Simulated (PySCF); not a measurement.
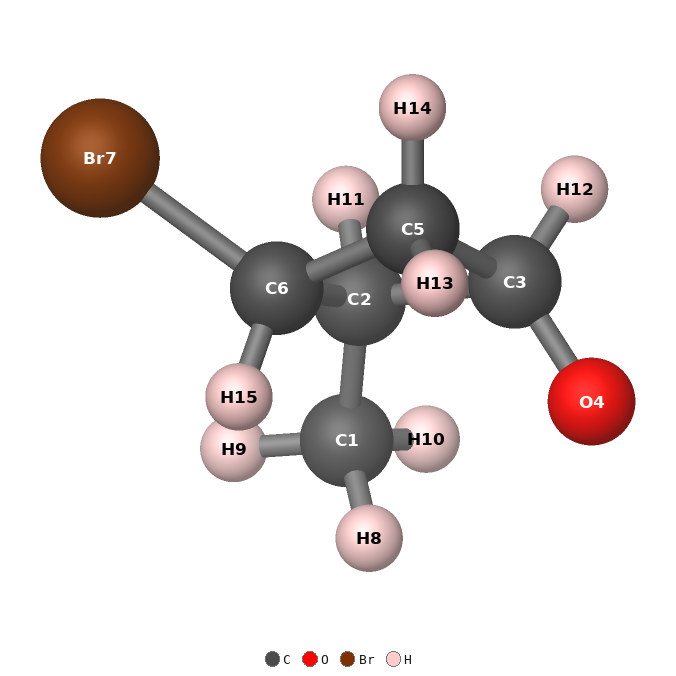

The species is neutral and a spin doublet. Computed geometry: GFN2-xTB optimisation. No frequency run is at hand to confirm it as a minimum. Level of theory: UKS B3LYP, def2-TZVP-core on Br, pcH-1 on C H O, non-relativistic (PySCF 2.14.0).

Give the isotropic hyperfine couplings (Fermi-contact term alone) of C1, C2, C3, O4, C5, C6, H8, H9, H10, H11, H12, H13, H14, H15.

```json
{"atom": "C1", "isotope": "13C", "a_iso (MHz)": "−8.9"}
{"atom": "C2", "isotope": "13C", "a_iso (MHz)": "95.6"}
{"atom": "C3", "isotope": "13C", "a_iso (MHz)": "−52.6"}
{"atom": "O4", "isotope": "17O", "a_iso (MHz)": "−41.1"}
{"atom": "C5", "isotope": "13C", "a_iso (MHz)": "5.4"}
{"atom": "C6", "isotope": "13C", "a_iso (MHz)": "6.3"}
{"atom": "H8", "isotope": "1H", "a_iso (MHz)": "0.1"}
{"atom": "H9", "isotope": "1H", "a_iso (MHz)": "21.0"}
{"atom": "H10", "isotope": "1H", "a_iso (MHz)": "5.5"}
{"atom": "H11", "isotope": "1H", "a_iso (MHz)": "−9.4"}
{"atom": "H12", "isotope": "1H", "a_iso (MHz)": "189.2"}
{"atom": "H13", "isotope": "1H", "a_iso (MHz)": "−0.5"}
{"atom": "H14", "isotope": "1H", "a_iso (MHz)": "7.9"}
{"atom": "H15", "isotope": "1H", "a_iso (MHz)": "9.1"}
```

The geometry is semi-empirical. Around Br such bond lengths and angles can be off by a tenth of an ångström or more and by several degrees, and values that hang on the shape move with them.

Run time: the PySCF run behind this (15 atoms in its input) took 4.9 min of wall time on one thread of Arm Neoverse V1, with a peak memory of 1.3 GiB. The host was shared with other jobs, which can slow a run.
